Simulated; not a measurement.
# SiH₂SO: an energy map over two coordinates

Computed with an electronic-structure code. Level: RKS PBE0-D4/def2-TZVP.

### Step 1. The starting structure

5 atoms, charge 0, spin multiplicity 1.

Atoms are counted from 1 here; the program's logs count them from 0.

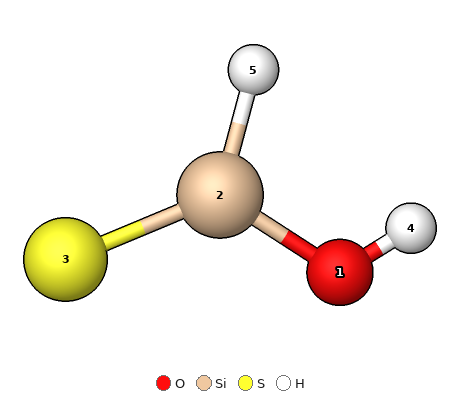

Start geometry, drawn with oxygen red, silicon light orange, sulfur yellow, hydrogen white; atoms are numbered from 1 in the order of the file.

Coordinates:

```xyz
5

O    -0.46535   -0.02665   -1.14484
Si    0.25709    0.16478    0.34136
S     1.50331    1.59720    0.79919
H    -1.06692   -0.79016   -1.22667
H    -0.22813   -0.94517    1.23096
```

This geometry comes from a loose relaxation at PBE in a small basis, which is not shown.

### Step 3. Setting up the map

The axes are (1) umbrella angle at Si2 (between each of its bonds and their common axis; 90 is planar): 15 values from 66.0 to 114.0 °; (2) change of the bonds Si2–O1, Si2–S3, Si2–H5, all alike: 15 values from −0.185 to 0.285 Å.

Nothing else is relaxed (all other coordinates rigid). Energies count from the relaxed molecule at the same level. Points are written as (first, second).

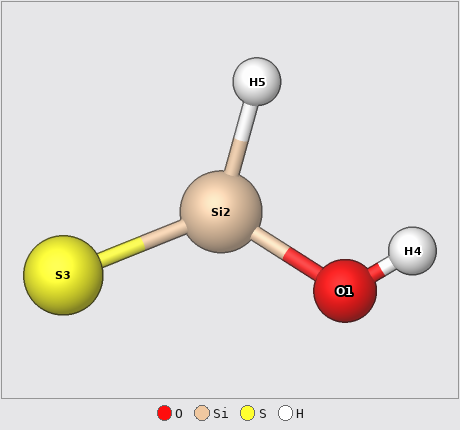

The geometry at (76.3°, 0.218 Å).

(The set-up runs are not shown.)

### Step 4. Point (76.3°, 0.218 Å)

File input.yaml:

```yaml
crystal:
  periodic: [false, false, false]
  atoms:
    - { symbol: O, position_ang: [-0.865378, 0.195201, -1.134654] }
    - { symbol: Si, position_ang: [0.252119, 0.166611, 0.328526] }
    - { symbol: S, position_ang: [1.195948, 1.978778, 0.983144] }
    - { symbol: H, position_ang: [-1.536463, -0.490051, -1.19212] }
    - { symbol: H, position_ang: [-0.583839, -0.821555, 1.431562] }
basis:
  gaussian: { orbitals: def2-TZVP }
hamiltonian:
  xc: pbe0
  dispersion: d4
output:
  forces: true
```

Started as:

```bash
$ dft run input.yaml --threads 1 --pin off --max-ram 2560MiB --backend cpu --events-out ev --progress --plain --runs-dir out
```

What time and memory should one allow on 1 thread of Intel Xeon 6975P-C (Granite Rapids), shared host?

About 1.5 s, with a peak of 0.19 GiB.
